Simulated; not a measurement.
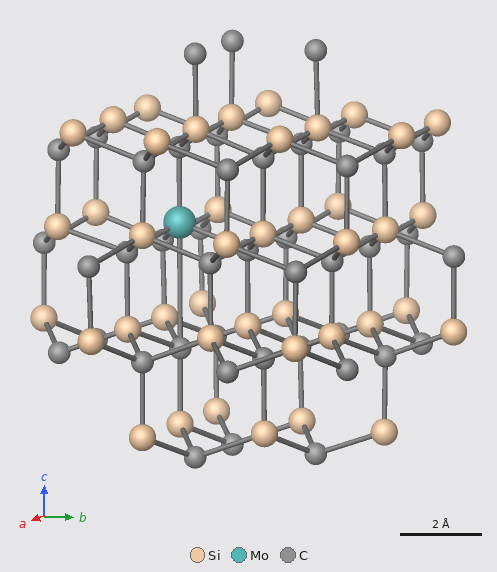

This is the input geometry for a relaxation of a defect cell of composition Si₄₇MoC₄₈. Style: ball-and-stick. Shown: the atoms within 5.8 Å of the atom that moves most (axes of the cell of the calculation (origin shifted)), slightly off an axis.

Level of theory: DFT, PBEsol, PAW, plane waves.

(plane-wave cutoff 420 eV; k-point mesh 1 × 1 × 1; mesh shifted by (0.25, 0.25, 0.25); no spin polarisation; atoms relaxed in a fixed cell; force threshold 0.03 eV/Å; at most 80 steps)

```
Si Mo C
1.0
     9.23420    0.00000    0.00000
     0.00000   10.66274    0.00000
     0.00000    0.00000   10.07595
Si Mo C
47 1 48
Direct
  0.99798 0.00142 0.50416
  0.33623 0.00228 0.50054
  0.16596 0.24855 0.50170
  0.00022 0.50176 0.50141
  0.66691 0.99720 0.50073
  0.50105 0.24640 0.49800
  0.16738 0.75036 0.50009
  0.83512 0.25249 0.49961
  0.66692 0.49847 0.50012
  0.49838 0.74739 0.49666
  0.83447 0.74990 0.50272
  0.00205 0.16420 0.25227
  0.33375 0.16766 0.25256
  0.16917 0.41777 0.24785
  0.00298 0.66776 0.24964
  0.66657 0.16434 0.25121
  0.50194 0.41786 0.24957
  0.33279 0.66510 0.25056
  0.16854 0.91914 0.24776
  0.83058 0.41793 0.25010
  0.66906 0.66604 0.25139
  0.49940 0.91528 0.24888
  0.83299 0.91615 0.24981
  0.17160 0.08391 0.75253
  0.00576 0.33122 0.74802
  0.49627 0.08515 0.75170
  0.33125 0.33594 0.75000
  0.16835 0.58016 0.74910
  0.99550 0.83344 0.74724
  0.83375 0.08246 0.75053
  0.66855 0.33000 0.74911
  0.49919 0.58374 0.75055
  0.33138 0.83572 0.74692
  0.82994 0.57888 0.75097
  0.66677 0.83434 0.75016
  0.99955 0.00069 0.99942
  0.33679 0.99928 0.99888
  0.16528 0.25236 0.00084
  0.00317 0.49931 0.00211
  0.66656 0.00129 0.99802
  0.49847 0.25202 0.99869
  0.33381 0.50014 0.00135
  0.16499 0.75159 0.00189
  0.83428 0.24973 0.00230
  0.66825 0.49917 0.99936
  0.49624 0.75003 0.00135
  0.83103 0.75239 0.00229
  0.33251 0.49851 0.50119
  0.00265 0.99948 0.18662
  0.33658 0.00180 0.18684
  0.16756 0.25091 0.18668
  0.00198 0.49677 0.18801
  0.67010 0.99975 0.18495
  0.50047 0.25028 0.18535
  0.33381 0.50055 0.18951
  0.16723 0.74743 0.18495
  0.83494 0.24908 0.18578
  0.66761 0.49897 0.18615
  0.50270 0.74972 0.18844
  0.83302 0.75148 0.18605
  0.00248 0.00043 0.68928
  0.33626 0.99950 0.68933
  0.16450 0.25024 0.68805
  0.99677 0.49823 0.68601
  0.66695 0.99854 0.68940
  0.49738 0.24794 0.68793
  0.33400 0.49778 0.68784
  0.16900 0.75087 0.68876
  0.83675 0.24894 0.69037
  0.66612 0.50198 0.68387
  0.49970 0.74816 0.68600
  0.83281 0.75182 0.68731
  0.99749 0.16828 0.43674
  0.33329 0.16825 0.43935
  0.17005 0.41269 0.43829
  0.00180 0.66856 0.43813
  0.67076 0.16712 0.44051
  0.49947 0.41514 0.44028
  0.33486 0.66483 0.43824
  0.16608 0.91657 0.43978
  0.83419 0.41301 0.43581
  0.66736 0.66428 0.43740
  0.50276 0.91722 0.43582
  0.83034 0.91784 0.43947
  0.16974 0.08532 0.93665
  0.99849 0.33412 0.93546
  0.49652 0.08112 0.93237
  0.33539 0.33377 0.93766
  0.16604 0.58215 0.93769
  0.00217 0.83319 0.93318
  0.83305 0.08604 0.93861
  0.66927 0.33155 0.93369
  0.49818 0.58141 0.93739
  0.33395 0.83138 0.93902
  0.83595 0.58195 0.93554
  0.66661 0.83246 0.93763
```

Predict the outcome.

C79 moves most: 0.19 Å along [0 3 −1]. Largest moves by element: C 0.19 Å, Mo 0.17 Å, Si 0.09 Å. The cell stays as it was. Among the contacts that change: Mo48–C55 3.141 → 2.946 Å, Mo48–C67 1.881 → 2.074 Å, Mo48–C75 1.868 → 2.007 Å, Mo48–C78 1.883 → 1.998 Å. Among the angles between lasting bonds that change: Si18–C79–Mo48 109.8° → 101.0°, Si17–C78–Mo48 109.2° → 101.2°, Si14–C75–Mo48 109.2° → 101.6°. After 5 geometry steps the energy has fallen by 2.275 eV per cell of the calculation. Largest force component: 3.5 eV/Å at the start, 0.013 eV/Å at the end.

Step by step:

| step | E − E(0), meV/atom | largest force component, eV/Å |
| --- | --- | --- |
| 0 | 0.00 | 3.5347 |
| 1 | -18.73 | 1.2740 |
| 2 | -23.32 | 0.5090 |
| 3 | -23.66 | 0.1645 |
| 4 | -23.69 | 0.0771 |
| 5 | -23.70 | 0.0127 |

The end point in the same view:

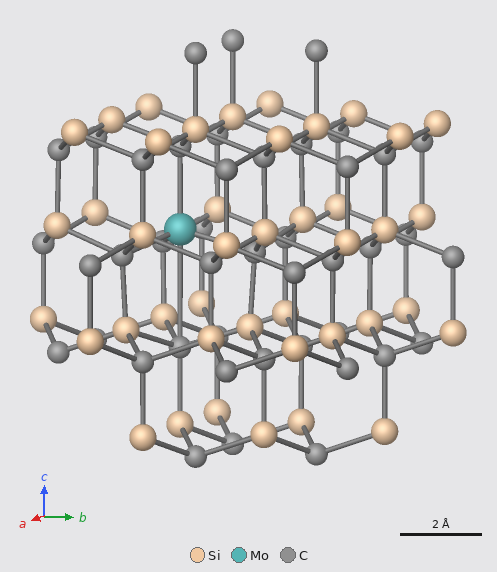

Run time: the PBEsol relaxation behind this (96 atoms in its input) took 8.2 s on one NVIDIA GB300 GPU, with 8 threads of Arm Neoverse V2. The host was shared, so the time is rough. The program was a development build.
